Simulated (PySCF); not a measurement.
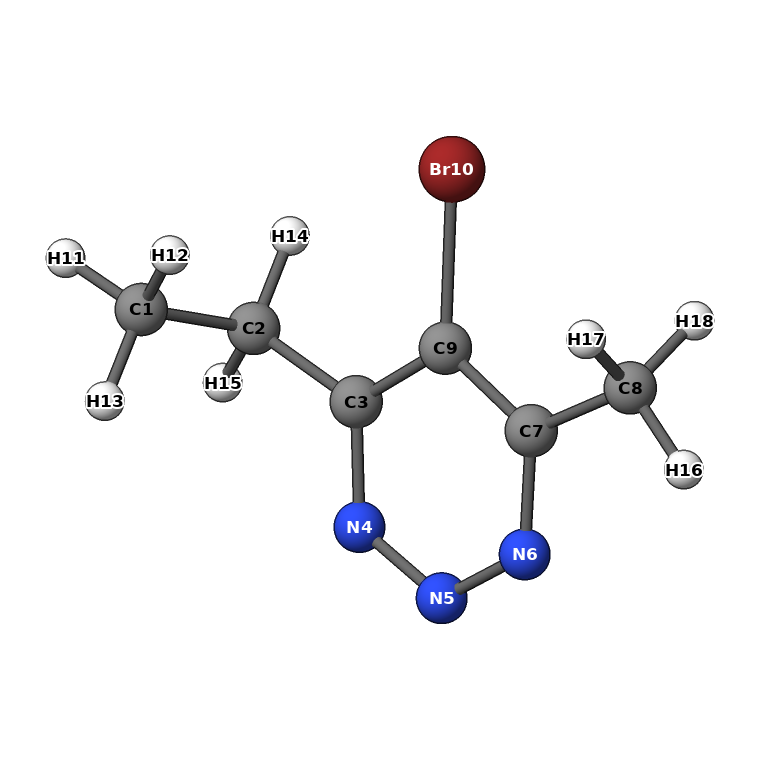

The questions are on isotropic NMR shieldings of the N atoms. The geometry was computed by an optimisation with GFN2-xTB. No frequency run is at hand to confirm it as a minimum. Properties computed with GIAO PBE0/pcSseg-1 NMR shielding, non-relativistic, gas phase (PySCF 2.14.0).

Give the isotropic NMR shieldings of the N atoms atom by atom.

```
atom  σ (ppm)
  N4   −157.7
  N5   −249.5
  N6   −158.5
```

The geometry is semi-empirical. Around Br such bond lengths and angles can be off by a tenth of an ångström or more and by several degrees, and values that hang on the shape move with them.

The PBE0/pcSseg-1 NMR shielding run behind this (18 atoms in its input) took 2.5 min of wall time on one thread (processor not recorded).
